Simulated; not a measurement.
# C$_{2}$Na$_{2}$S: what the fields show

Input file:

```
crystal:
  periodic: [false, false, false]
  atoms:
    - {symbol: C, position_ang: [0.559258, -0.405093, -0.582652]}
    - {symbol: C, position_ang: [0.796681, -1.413360, 0.159412]}
    - {symbol: Na, position_ang: [-1.631832, -0.915680, -0.148975]}
    - {symbol: Na, position_ang: [2.975702, -1.008526, -0.199760]}
    - {symbol: S, position_ang: [-0.077436, 0.867444, -1.510172]}
basis:
  gaussian: {orbitals: def2-TZVPD}
hamiltonian: {xc: pbe0}
output: {forces: true, orbitals: {seedname: orbitals}}
```

Run with:

```sh
dft run input.yaml --threads 2 --pin off --max-ram 4350MiB --events-out events.jsonl --progress --plain --runs-dir runs
```

Geometry: r2SCAN-D4/def2-SVP.

Theory: isolated molecule in a Gaussian basis; Kohn-Sham density functional theory, functional PBE0.

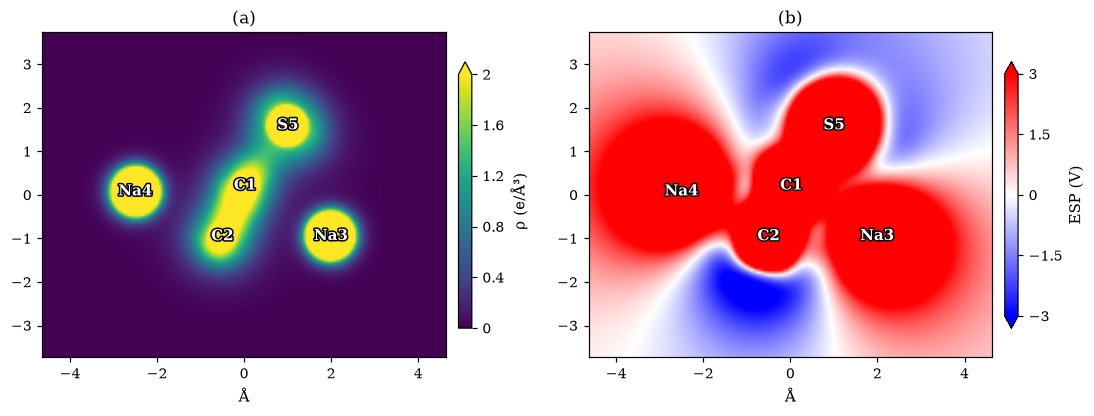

Figure 1. (a) total electron density; (b) molecular electrostatic potential on the molecular plane.

**Interpret the plot.**

- The plane passes through C, Na and S nuclei.
- C–C (1.27 Å): ρ at the midpoint is about 2.5 e/Å³.
- C–S (1.70 Å): the density is about 1.4 e/Å³ at the midpoint.
- C–Na (2.25 Å): the density is about 0.24 e/Å³ at the midpoint.
- Na–S (2.73 Å): ρ is about 0.21 e/Å³ halfway.
- C–Na (2.29 Å): ρ is about 0.21 e/Å³ halfway.
- In this plane, outside the dense part of the molecule, the potential is most negative (−3.5 V) near C2.

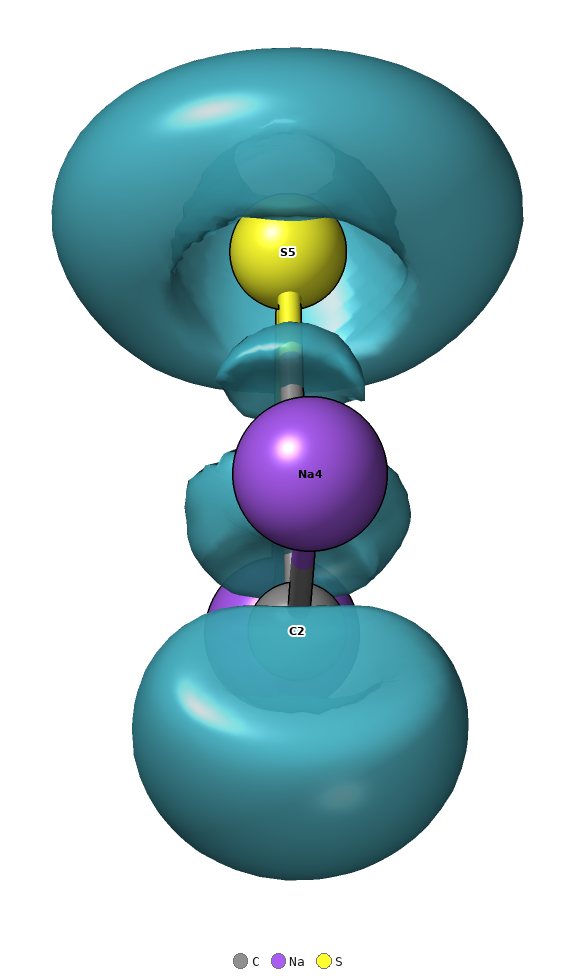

Figure 2. Isosurface of the ELF at 0.8 (cyan), seen at an oblique angle. Only the valence region is drawn (cores and ρ < 0.01 e/Å³ removed).

**Identify the bonds, lone pairs and shells in this picture.**

The surface consists of one region between bonded C–C atoms (shared pairs), one region between bonded C–S atoms (shared pairs), one lobe on C, pointing away from the bonds (lone pairs) and one region wrapped around S (its valence shell). Along the contacts the grid gives the following. C–C (1.27 Å): the ELF peaks at about 0.90 between the atoms; a short, multiple covalent bond. C–S (1.70 Å): the ELF peaks at about 0.90 between the atoms, as expected for localised, covalent bonding.

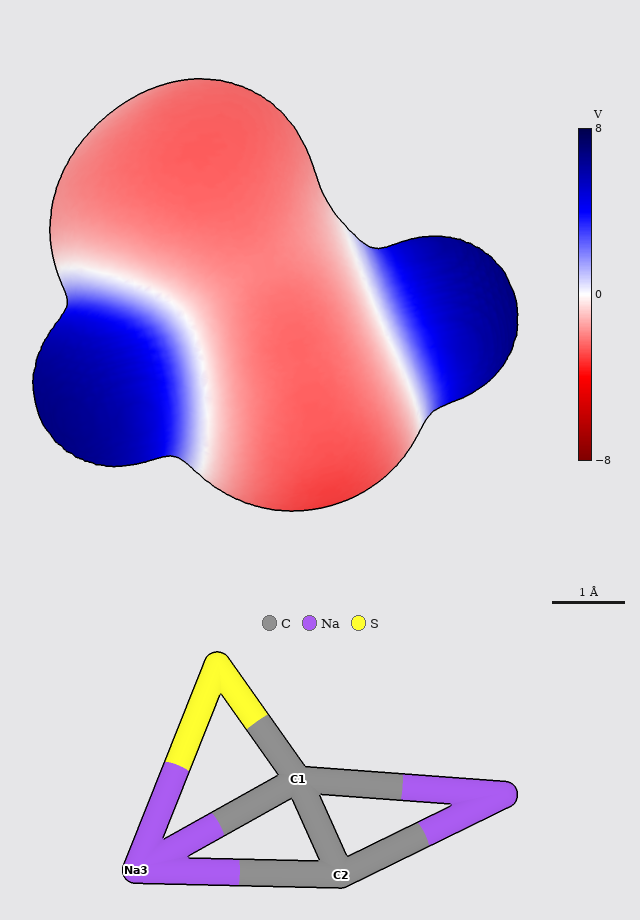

Figure 3. The electrostatic potential painted on the density surface at 0.004 e/bohr³, seen at a tilt; red is negative and blue positive. The bare structure is drawn below in the same view.

**Where is the surface potential most negative and most positive?**

The most negative region (about −3.0 V) lies over C2, the most positive (about +6.8 V) over Na4.

**What dipole moment does the calculation give?**

Its dipole moment is 4.05 D.

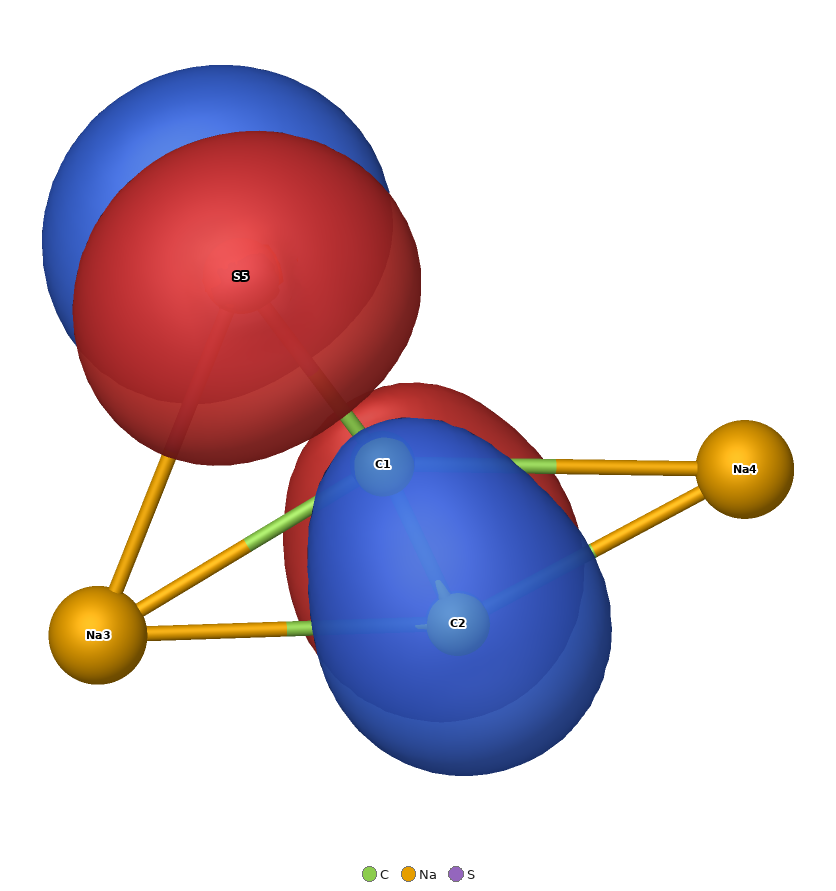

Figure 4. The HOMO at ±0.1 Å⁻³ᐟ² (blue and red are the two phases), seen at a tilt.

**Describe this orbital and give its energy.**

By Hirshfeld shares it lies mainly on S5 (about 55 %), C2 (about 25 %) and C1 (about 15 %); it changes sign across the molecular plane (π type); π-bonding across C1–C2. Its energy is −4.14 eV.

Timing: the run behind this (5 atoms in its input) took 6.9 s (wall time) on 2 threads of Arm Neoverse V1. The host was shared, and the program was a development build.
